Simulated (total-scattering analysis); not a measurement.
# Liquid Si: structure factor

1000 atoms of liquid Si at 1200 K were simulated by classical molecular dynamics, Stillinger-Weber potential (Stillinger and Weber, Phys. Rev. B 31, 5262 (1985)). The density is 2.47 g/cm³. All curves are averages over 8.0 ps. How it was made: 1000 atoms placed at random at 2.4 g/cm³, melted at 2600 K for 8 ps, cooled at 50 K/ps. This is an undercooled liquid, since Si melts at about 1687 K.

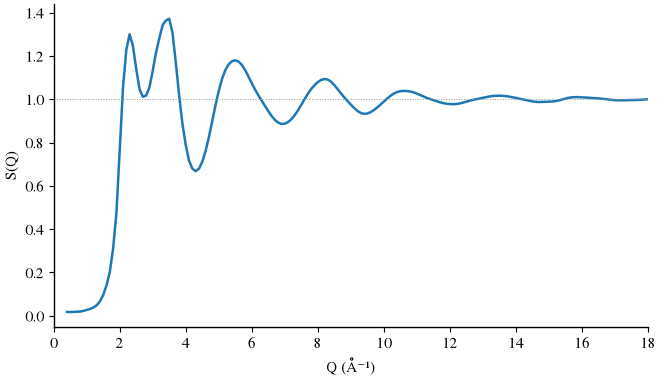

S(Q) has its highest peak at Q = 3.48 Å⁻¹, where it reaches about 1.4. With a single element every pair has the same weight, so X-rays and neutrons give the same S(Q). The nearest neighbours lie 2.46 Å apart. A smaller peak comes before it, at 2.3 Å⁻¹. Further peaks follow at 5.5 and 8.2 Å⁻¹, lower and lower as S(Q) settles to 1. Beyond 6 Å⁻¹ the maxima of the curve follow one another every 2.54 Å⁻¹ or so. Such a ripple comes from one sharp distance of about 2π/2.54 = 2.5 Å: the nearest Si–Si pairs, 2.46 Å apart.

Cost of the run (LAMMPS, dynamics of 91709 steps in all, Si, 1000 atoms): 2.7 min of wall time on 1 thread of Intel Xeon Gold 6455B (Sapphire Rapids), shared host.
